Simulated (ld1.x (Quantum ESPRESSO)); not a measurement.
**Run report: Gd, pseudopotential generation**

- system: gadolinium (Gd, Z = 64), core [Kr] 4d10 5s2, reference valence 4f7 5p6 5d1 6s1 6p0 (an ion of charge +1), valence charge 16.
- method: PAW potential, PBE, fully relativistic, made with ld1.x (Quantum ESPRESSO) 7.5

## Outcome

```
quantity                      value
 outcome        ended with an error
hardware  1 CPU thread, shared host
```

## What went wrong

The generator stopped with the message “compute_chi: chi too large beyond r_c”. In words: the function χ = (ε − T − V_loc)φ does not vanish beyond the cutoff radius.

## The input
```
 &input
   title='Gd', zed=64., rel=2, dft='PBE', iswitch=3,
   config='[Xe] 4f7 5d1 6s1 6p0', rel_dist='average',
   nld=7, rlderiv=3.70, eminld=-4.0, emaxld=5.0, deld=0.02
 /
 &inputp
   pseudotype=3, lpaw=.true., tm=.true., lloc=-1, rcloc=0.55,
   nlcc=.true., new_core_ps=.true.,
   which_augfun='GAUSS', rmatch_augfun=0.50,
   file_pseudopw='Gd.UPF', file_wfcaegen='ae.wfc', file_wfcncgen='nc.wfc', file_beta='beta', file_chi='chi', file_wfcusgen='us.wfc'
 /
8
6S  1  0   1.00   0.00  2.95  3.40  0.0
6S  1  0   0.00   0.95  2.95  3.40  0.0
5P  2  1   6.00   0.00  2.15  2.85  0.0
6P  3  1   0.00   0.00  2.15  2.85  0.0
5D  3  2   1.00   0.00  1.45  1.95  0.0
5D  3  2   0.00   3.50  1.45  1.95  0.0
4F  4  3   7.00   0.00  0.55  0.70  0.0
4F  4  3   0.00  -0.60  0.55  0.70  0.0
 &test
   configts(1)='4f7 5p6 5d1 6s1 6p0'
 /
```

Command:
```bash
ld1.x < Gd.in > Gd.out
```

## The program's output
```
     Program LD1 v.7.5
     --------------------------- All-electron run ----------------------------

     Gd
     dirac relativistic calculation

     atomic number is 64.00
     dft =PBE   lsd =0 sic =0 latt =0  beta=0.20 tr2=1.0E-14
     Exchange-correlation= PBE
                           (   1   4   3   4   0   0   0)
     mesh =1263 r(mesh) = 101.10069 a.u. xmin = -7.00 dx = 0.01250
     1 Ry =  13.60569312 eV, c = 137.03599908

     n l j   nl                  e(Ry)          e(Ha)          e(eV)
     Spin orbit split results
     1 0 0.5 1S 1( 2.00)     -3679.2286     -1839.6143    -50058.4547
     2 0 0.5 2S 1( 2.00)      -607.5643      -303.7822     -8266.3337
     2 1 0.5 2P 1( 2.00)      -576.8837      -288.4419     -7848.9029
     2 1 1.5 2P 1( 4.00)      -525.7372      -262.8686     -7153.0190
     3 0 0.5 3S 1( 2.00)      -135.0525       -67.5262     -1837.4828
     3 1 0.5 3P 1( 2.00)      -121.7685       -60.8842     -1656.7447
     3 1 1.5 3P 1( 4.00)      -111.2764       -55.6382     -1513.9929
     4 0 0.5 4S 1( 2.00)       -27.5757       -13.7878      -375.1863
     4 1 0.5 4P 1( 2.00)       -22.4049       -11.2025      -304.8349
     4 1 1.5 4P 1( 4.00)       -20.0698       -10.0349      -273.0640
     3 2 1.5 3D 1( 4.00)       -88.3602       -44.1801     -1202.2015
     3 2 2.5 3D 1( 6.00)       -86.0746       -43.0373     -1171.1046
     5 0 0.5 5S 1( 2.00)        -4.1153        -2.0576       -55.9915
     5 1 0.5 5P 1( 2.00)        -2.6939        -1.3470       -36.6524
     5 1 1.5 5P 1( 4.00)        -2.3739        -1.1869       -32.2985
     4 2 1.5 4D 1( 4.00)       -11.5563        -5.7782      -157.2315
     4 2 2.5 4D 1( 6.00)       -11.1341        -5.5670      -151.4870
     4 3 2.5 4F 1( 3.00)        -1.1344        -0.5672       -15.4336
     4 3 3.5 4F 1( 4.00)        -1.0788        -0.5394       -14.6776
     5 2 1.5 5D 1( 0.40)        -0.6312        -0.3156        -8.5881
     5 2 2.5 5D 1( 0.60)        -0.6082        -0.3041        -8.2754
     6 0 0.5 6S 1( 1.00)        -0.6816        -0.3408        -9.2732
     6 1 0.5 6P 1( 0.00)        -0.4419        -0.2209        -6.0120
     6 1 1.5 6P 1( 0.00)        -0.4129        -0.2065        -5.6183
     Averaged results
     1 0     1S 1( 2.00)     -3679.2286     -1839.6143    -50058.4547
     2 0     2S 1( 2.00)      -607.5643      -303.7822     -8266.3337
     2 1     2P 1( 6.00)      -542.7860      -271.3930     -7384.9803
     3 0     3S 1( 2.00)      -135.0525       -67.5262     -1837.4828
     3 1     3P 1( 6.00)      -114.7738       -57.3869     -1561.5769
     4 0     4S 1( 2.00)       -27.5757       -13.7878      -375.1863
     4 1     4P 1( 6.00)       -20.8482       -10.4241      -283.6543
     3 2     3D 1(10.00)       -86.9888       -43.4944     -1183.5434
     5 0     5S 1( 2.00)        -4.1153        -2.0576       -55.9915
     5 1     5P 1( 6.00)        -2.4806        -1.2403       -33.7498
     4 2     4D 1(10.00)       -11.3030        -5.6515      -153.7848
     4 3     4F 1( 7.00)        -1.1026        -0.5513       -15.0016
     5 2     5D 1( 1.00)        -0.6174        -0.3087        -8.4004
     6 0     6S 1( 1.00)        -0.6816        -0.3408        -9.2732
     6 1     6P 1( 0.00)        -0.4226        -0.2113        -5.7495

     final scf error:  7.4E-16 reached in  31 iterations

     Etot =  -22559.710299 Ry,  -11279.855150 Ha, -306940.495273 eV

     Ekin =   24604.644966 Ry,   12302.322483 Ha,  334763.248804 eV
     Encl =  -55393.699531 Ry,  -27696.849765 Ha, -753669.676763 eV
     Eh   =    8728.644645 Ry,    4364.322322 Ha,  118759.260413 eV
     Exc  =    -499.300379 Ry,    -249.650189 Ha,   -6793.327727 eV

     normalization and overlap integrals

     s(1S/1S) =  1.000000  <r> =   0.0219  <r2> =    0.0007  r(max) =   0.0140
     s(2S/2S) =  1.000000  <r> =   0.0927  <r2> =    0.0102  r(max) =   0.0794
     s(2P/2P) =  1.000000  <r> =   0.0775  <r2> =    0.0074  r(max) =   0.0603
     s(2P/2P) =  1.000000  <r> =   0.0843  <r2> =    0.0087  r(max) =   0.0658
     s(3S/3S) =  1.000000  <r> =   0.2440  <r2> =    0.0681  r(max) =   0.2239
     s(3P/3P) =  1.000000  <r> =   0.2336  <r2> =    0.0635  r(max) =   0.2130
     s(3P/3P) =  1.000000  <r> =   0.2467  <r2> =    0.0706  r(max) =   0.2239
     s(4S/4S) =  1.000000  <r> =   0.5527  <r2> =    0.3450  r(max) =   0.5174
     s(4P/4P) =  1.000000  <r> =   0.5647  <r2> =    0.3630  r(max) =   0.5174
     s(4P/4P) =  1.000000  <r> =   0.5942  <r2> =    0.4016  r(max) =   0.5440
     s(3D/3D) =  1.000000  <r> =   0.2187  <r2> =    0.0563  r(max) =   0.1788
     s(3D/3D) =  1.000000  <r> =   0.2228  <r2> =    0.0583  r(max) =   0.1811
     s(5S/5S) =  1.000000  <r> =   1.3332  <r2> =    1.9993  r(max) =   1.1956
     s(5P/5P) =  1.000000  <r> =   1.4940  <r2> =    2.5334  r(max) =   1.3049
     s(5P/5P) =  1.000000  <r> =   1.5884  <r2> =    2.8659  r(max) =   1.3718
     s(4D/4D) =  1.000000  <r> =   0.6300  <r2> =    0.4605  r(max) =   0.5577
     s(4D/4D) =  1.000000  <r> =   0.6404  <r2> =    0.4757  r(max) =   0.5647
     s(4F/4F) =  1.000000  <r> =   0.8579  <r2> =    0.9660  r(max) =   0.5647
     s(4F/4F) =  1.000000  <r> =   0.8705  <r2> =    0.9980  r(max) =   0.5718
     s(5D/5D) =  1.000000  <r> =   2.5218  <r2> =    7.5920  r(max) =   1.8986
     s(5D/5D) =  1.000000  <r> =   2.5878  <r2> =    7.9965  r(max) =   1.9467
     s(6S/6S) =  1.000000  <r> =   3.6630  <r2> =   15.0839  r(max) =   3.2095
     s(6P/6P) =  1.000000  <r> =   4.5248  <r2> =   23.0687  r(max) =   3.9201
     s(6P/6P) =  1.000000  <r> =   4.7599  <r2> =   25.4900  r(max) =   4.1729

     ------------------------ End of All-electron run ------------------------

     --------------------- Generating PAW atomic setup --------------------

      Generating local potential from pseudized AE potential:
      Matching radius rcloc =   0.5500

      Local pseudo, rcloc= 0.544 Estimated cut-off energy=    82.15 Ry

      Computing core charge for nlcc:

       r > 0.86 : true rho core
      Core charge pseudized with two Bessel functions
      Integrated core pseudo-charge :  26.08

     Fully relativistic calculation: |psi|^2

     Wfc 6S LC norm =  0.99996295 SC norm =  0.00003548 missing  0.00000157
     Speed at rcutus      0.382 a.u.,  v/c =  0.002788,  (v/c)^2 =  0.00000777

     Wfc 5P LC norm =  0.99978511 SC norm =  0.00021488 missing  0.00000001
     Speed at rcutus      0.254 a.u.,  v/c =  0.001851,  (v/c)^2 = -0.00000343

     Wfc 5P LC norm =  0.99980883 SC norm =  0.00019113 missing  0.00000003
     Speed at rcutus      0.266 a.u.,  v/c =  0.001939,  (v/c)^2 = -0.00000376

     Wfc 6P LC norm =  0.99997593 SC norm =  0.00002389 missing  0.00000019
     Speed at rcutus      0.405 a.u.,  v/c =  0.002959,  (v/c)^2 =  0.00000876

     Wfc 6P LC norm =  0.99997791 SC norm =  0.00001929 missing  0.00000281
     Speed at rcutus      0.356 a.u.,  v/c =  0.002600,  (v/c)^2 =  0.00000676

     Wfc 5D LC norm =  0.99992316 SC norm =  0.00007681 missing  0.00000003
     Speed at rcutus      1.017 a.u.,  v/c =  0.007420,  (v/c)^2 =  0.00005505

     Wfc 5D LC norm =  0.99992711 SC norm =  0.00007138 missing  0.00000151
     Speed at rcutus      1.007 a.u.,  v/c =  0.007349,  (v/c)^2 =  0.00005401

     Wfc 4F LC norm =  0.99946267 SC norm =  0.00053733 missing  0.00000000
     Speed at rcutus      5.436 a.u.,  v/c =  0.039665,  (v/c)^2 =  0.00157332

     Wfc 4F LC norm =  0.99947299 SC norm =  0.00052699 missing  0.00000002
     Speed at rcutus      5.421 a.u.,  v/c =  0.039562,  (v/c)^2 =  0.00156514
      Wfc-us  6S rcutus= 3.374  Estimated cut-off energy=     3.98 Ry
      Wfc-us  6S rcutus= 3.374  Estimated cut-off energy=     7.37 Ry
      Wfc-us  5P rcutus= 2.832  Estimated cut-off energy=    11.02 Ry
      Wfc-us  5P rcutus= 2.832  Estimated cut-off energy=    10.88 Ry
      Wfc-us  6P rcutus= 2.832  Estimated cut-off energy=    20.73 Ry
      Wfc-us  6P rcutus= 2.832  Estimated cut-off energy=    20.48 Ry
      Wfc-us  5D rcutus= 1.947  Estimated cut-off energy=    29.33 Ry
      Wfc-us  5D rcutus= 1.947  Estimated cut-off energy=    29.25 Ry
      Wfc-us  5D rcutus= 1.947  Estimated cut-off energy=    46.95 Ry
      Wfc-us  5D rcutus= 1.947  Estimated cut-off energy=    46.00 Ry
      Wfc-us  4F rcutus= 0.698  Estimated cut-off energy=   315.83 Ry
      l=   3 integral=    0.000004365 r(ikk)     0.791454345

 %%%%%%%%%%%%%%%%%%%%%%%%%%%%%%%%%%%%%%%%%%%%%%%%%%%%%%%%%%%%%%%%%%%%%%%%%%%%%%
     Error in routine compute_chi (1):
     chi too large beyond r_c
 %%%%%%%%%%%%%%%%%%%%%%%%%%%%%%%%%%%%%%%%%%%%%%%%%%%%%%%%%%%%%%%%%%%%%%%%%%%%%%

     stopping ...
```

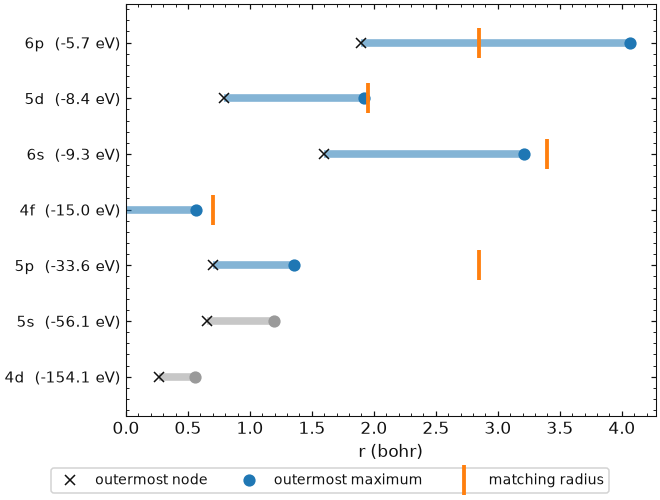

Figure 1. Outer shells of the all-electron reference atom: each bar runs from the outermost node (or the nucleus) to the outermost maximum of u(r); the tick is the radius chosen for the pseudo-wave. Shells without a tick have no pseudo-wave of their own. Levels, nodes and maxima are from ld1.x, scalar-relativistic.

- Radii against the shells: 5p: 2.85 bohr, outside the maximum; 4f: 0.70 bohr, outside the maximum; 6s: 3.40 bohr, outside the maximum; 5d: 1.95 bohr, outside the maximum; 6p: 2.85 bohr, between node and maximum.

Run time: the calculation behind this lasted 0.22 s of wall time on one thread (processor not recorded).
